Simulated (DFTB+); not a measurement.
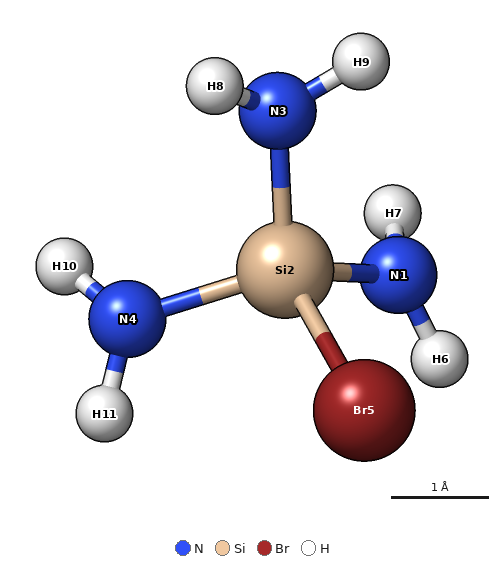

*The structure as given in the input (ball-and-stick view, seen at a tilt; atoms are numbered from 1 in the order of the input).*

Bond lengths as drawn: Br–Si 2.24 Å, H–N 1.00 to 1.01 Å and N–Si 1.71 to 1.72 Å.

# Energy and gradient calculation, with input and output: SiN3H6Br

The run: energy and gradient calculation of SiN3H6Br, SMILES N[Si](N)(N)Br. Method and program: GFN2-xTB, R-SCC, dispersion built in (DFTB+ 25.1).

The geometry comes from this level: GFN2-xTB.

The input (dftb_in.hsd):
```
Geometry = GenFormat {
  <<< "mol.gen"
}

Hamiltonian = xTB {
  Method = "GFN2-xTB"
  Charge = 0
  SCCTolerance = 0.0001
}

Analysis = {
  PrintForces = Yes
}

Options = {
  WriteResultsTag = Yes
}

ParserOptions = {
  ParserVersion = 14
}
```

File mol.gen:
```
11 C
N Si Br H
   1  1     -1.515370      0.709220     -0.031050
   2  2      0.122900      0.219680      0.104370
   3  1      0.109170     -1.155590      1.126250
   4  1      1.131200     -0.200480     -1.217820
   5  3      1.114400      2.057250      0.904060
   6  4     -1.752700      1.633860     -0.346780
   7  4     -2.224270      0.042820     -0.279180
   8  4      0.980660     -1.617190      1.322930
   9  4     -0.472960     -1.135630      1.945780
  10  4      0.986320     -1.061480     -1.712900
  11  4      1.520660      0.507530     -1.815660
```

Run on 1 thread of AMD EPYC (Zen 3), 192 GiB of memory available, shared host.

Launched with:
```bash
dftb+ > dftb.out
```

Log:
```
|  DFTB+ development version (commit: a23bfb2)

Reading input file 'dftb_in.hsd'
Parser version: 14

--------------------------------------------------------------------------------

Processed input in HSD format written to 'dftb_pin.hsd'

Starting initialization...
--------------------------------------------------------------------------------
OpenMP threads:              1
Chosen random seed:          1187692264
Current stacksize:           unlimited
Mode:                        Static calculation
Self consistent charges:     Yes
SCC-tolerance:                 0.100000E-03
Max. scc iterations:                    100
Shell resolved Hubbard:      Yes
Spin polarisation:           No
Nr. of up electrons:            16.000000
Nr. of down electrons:          16.000000
Periodic boundaries:         No
Electronic solver:           Relatively robust
Mixer:                       Broyden mixer
Mixing parameter:                  0.200000
Nr. of chrg. vec. in memory:            100
Max. SCC-cycles:                        100
tblite library version:      0.3.0
-> parametrization:          GFN2-xTB
-> repulsion:                Yes
-> dispersion:               Yes
-> halogen bonding:          No
-> electrostatics:           Yes
   -> isotropic:             Yes
   -> anisotropic:           Yes
   -> third-order:           Yes
Electronic temperature:              0.950045E-03 H      0.258520E-01 eV
Initial charges:             Set automatically (system chrg:   0.000E+00)
Included shells:             N:  s, p
                            Si:  s, p, d
                            Br:  s, p, d
                             H:  s
Extra options:
                             Mulliken analysis
                             Force calculation
Force type                   original

--------------------------------------------------------------------------------

***  Geometry step: 0

 iSCC Total electronic   Diff electronic      SCC error
    1   -0.17492529E+02    0.00000000E+00    0.16000012E+01
    2   -0.17829949E+02   -0.17492529E+02    0.93971646E+00
    3   -0.17874777E+02   -0.33741943E+00    0.51496234E+00
    4   -0.17864855E+02   -0.44827833E-01    0.30780663E+00
    5   -0.17889642E+02    0.99216821E-02    0.21690446E+00
    6   -0.17891563E+02   -0.24786718E-01    0.16743398E+00
    7   -0.17891779E+02   -0.19214081E-02    0.14470108E+00
    8   -0.17894730E+02   -0.21553001E-03    0.66228618E-01
    9   -0.17895633E+02   -0.29509608E-02    0.27160765E-01
   10   -0.17897342E+02   -0.90294263E-03    0.18020452E-01
   11   -0.17897289E+02   -0.17095203E-02    0.10989839E-01
   12   -0.17897227E+02    0.53305103E-04    0.37065223E-02
   13   -0.17897206E+02    0.61702476E-04    0.18303164E-02
   14   -0.17897195E+02    0.21503578E-04    0.48726134E-03
   15   -0.17897188E+02    0.10521668E-04    0.31142797E-03
   16   -0.17897190E+02    0.73031939E-05    0.11121269E-03
   17   -0.17897190E+02   -0.21750531E-05    0.65345565E-04

Total Energy:                      -17.7289352728 H         -482.4289 eV
Extrapolated to 0K:                -17.7289352728 H         -482.4289 eV
Total Mermin free energy:          -17.7289352728 H         -482.4289 eV
Force related energy:              -17.7289352728 H         -482.4289 eV

--------------------------------------------------------------------------------
--------------------------------------------------------------------------------
SCC                                    +       0.02 ( 79.6%)       0.04 ( 87.8%)
--------------------------------------------------------------------------------
Missing                                +       0.01 ( 20.4%)       0.01 ( 12.2%)
Total                                  =       0.02 (100.0%)       0.04 (100.0%)
--------------------------------------------------------------------------------
```

File detailed.out:
```
Fermi distribution function

Calculation with static geometry

********************************************************************************
 iSCC Total electronic   Diff electronic      SCC error
   17   -0.17897190E+02   -0.21750531E-05    0.65345565E-04
********************************************************************************

 Total charge:    -0.00000000

 Atomic gross charges (e)
 Atom           Charge
    1      -0.40680305
    2       0.57467020
    3      -0.41145645
    4      -0.40657647
    5      -0.27478681
    6       0.16020387
    7       0.14622339
    8       0.15597894
    9       0.15575423
   10       0.14660592
   11       0.16018623

Nr. of electrons (up):     32.00000000
Atom populations (up)
 Atom       Population
    1       5.40680305
    2       3.42532980
    3       5.41145645
    4       5.40657647
    5       7.27478681
    6       0.83979613
    7       0.85377661
    8       0.84402106
    9       0.84424577
   10       0.85339408
   11       0.83981377

l-shell populations (up)
 Atom Sh.   l       Population
    1   1   0       1.29136782
    1   2   1       4.11543523
    2   1   0       1.27421426
    2   2   1       1.62743601
    2   3   2       0.52367953
    3   1   0       1.31370647
    3   2   1       4.09774998
    4   1   0       1.29057693
    4   2   1       4.11599954
    5   1   0       1.95428480
    5   2   1       5.30744380
    5   3   2       0.01305821
    6   1   0       0.83979613
    7   1   0       0.85377661
    8   1   0       0.84402106
    9   1   0       0.84424577
   10   1   0       0.85339408
   11   1   0       0.83981377

Orbital populations (up)
 Atom Sh.   l   m       Population  Label
    1   1   0   0       1.29136782  s
    1   2   1  -1       1.16786651  p_y
    1   2   1   0       1.72971355  p_z
    1   2   1   1       1.21785517  p_x
    2   1   0   0       1.27421426  s
    2   2   1  -1       0.49051641  p_y
    2   2   1   0       0.58387763  p_z
    2   2   1   1       0.55304198  p_x
    2   3   2  -2       0.13275170  d_xy
    2   3   2  -1       0.13032318  d_yz
    2   3   2   0       0.05793534  d_z2
    2   3   2   1       0.13527029  d_xz
    2   3   2   2       0.06739902  d_x2-y2
    3   1   0   0       1.31370647  s
    3   2   1  -1       1.46704499  p_y
    3   2   1   0       1.34245601  p_z
    3   2   1   1       1.28824898  p_x
    4   1   0   0       1.29057693  s
    4   2   1  -1       1.19912872  p_y
    4   2   1   0       1.31317559  p_z
    4   2   1   1       1.60369523  p_x
    5   1   0   0       1.95428480  s
    5   2   1  -1       1.62210687  p_y
    5   2   1   0       1.85582165  p_z
    5   2   1   1       1.82951528  p_x
    5   3   2  -2       0.00096179  d_xy
    5   3   2  -1       0.00136217  d_yz
    5   3   2   0       0.00379056  d_z2
    5   3   2   1       0.00342405  d_xz
    5   3   2   2       0.00351965  d_x2-y2
    6   1   0   0       0.83979613  s
    7   1   0   0       0.85377661  s
    8   1   0   0       0.84402106  s
    9   1   0   0       0.84424577  s
   10   1   0   0       0.85339408  s
   11   1   0   0       0.83981377  s

Fermi level:                        -0.2646750348 H           -7.2022 eV
Band energy:                       -16.5992785838 H         -451.6894 eV
TS:                                  0.0000000000 H            0.0000 eV
Band free energy (E-TS):           -16.5992785838 H         -451.6894 eV
Extrapolated E(0K):                -16.5992785838 H         -451.6894 eV
Input / Output electrons (q):     32.0000000000     32.0000000000

Energy H0:                         -17.9450568884 H         -488.3098 eV
Energy SCC:                          0.0478673455 H            1.3025 eV
Total Electronic energy:           -17.8971895429 H         -487.0073 eV
Repulsive energy:                    0.1759885497 H            4.7889 eV
Total energy:                      -17.7289352728 H         -482.4289 eV
Extrapolated to 0:                 -17.7289352728 H         -482.4289 eV
Total Mermin free energy:          -17.7289352728 H         -482.4289 eV
Force related energy:              -17.7289352728 H         -482.4289 eV

Non-constrained calculation

SCC converged

Total Forces
    1     -0.000283252799      0.000209565320     -0.000045695842
    2      0.000220402704     -0.000148559673      0.000227036311
    3      0.000070701190      0.000155236057      0.000116954112
    4      0.000188388952      0.000151830989     -0.000024361618
    5     -0.000171119874     -0.000228808737     -0.000114972626
    6     -0.000013877415     -0.000117838808      0.000020767120
    7      0.000169395960      0.000042408935      0.000097997663
    8     -0.000168563148      0.000076814963     -0.000213115850
    9     -0.000013993388     -0.000042535026     -0.000029793624
   10     -0.000055866144     -0.000152991265      0.000050394691
   11      0.000057783962      0.000054877245     -0.000085210336

Maximal derivative component:        0.283253E-03 au

Dipole moment:   -1.18325014   -1.90202348   -1.16738331 au
Dipole moment:   -3.00752210   -4.83446185   -2.96719265 Debye
```

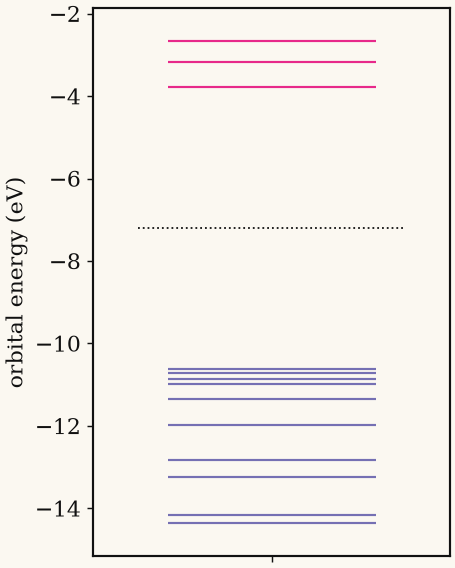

*Orbital energies near the frontier; the dotted line parts filled from empty levels, and levels within 0.02 eV of each other stand side by side.*

Highest filled −10.63 eV, lowest empty −3.77 eV, 6.86 eV apart.

Key numbers:

```json
{"quantity": "outcome", "value": "converged"}
{"quantity": "total energy", "value": "−17.728935 hartree"}
{"quantity": "basis functions", "value": "36"}
{"quantity": "largest force", "value": "0.018 eV/Å"}
{"quantity": "HOMO", "value": "−10.63 eV"}
{"quantity": "LUMO", "value": "−3.77 eV"}
{"quantity": "dipole moment", "value": "6.42 D"}
{"quantity": "peak memory", "value": "0.071 GiB"}
```

Settings chosen away from the usual ones: scf_conv.

Time and hardware: the DFTB+ run behind this (11 atoms in its input) needed 0.1 s (wall time) on one thread of AMD EPYC 7R43 (Zen 3). The machine was shared with other jobs, which can slow a run.
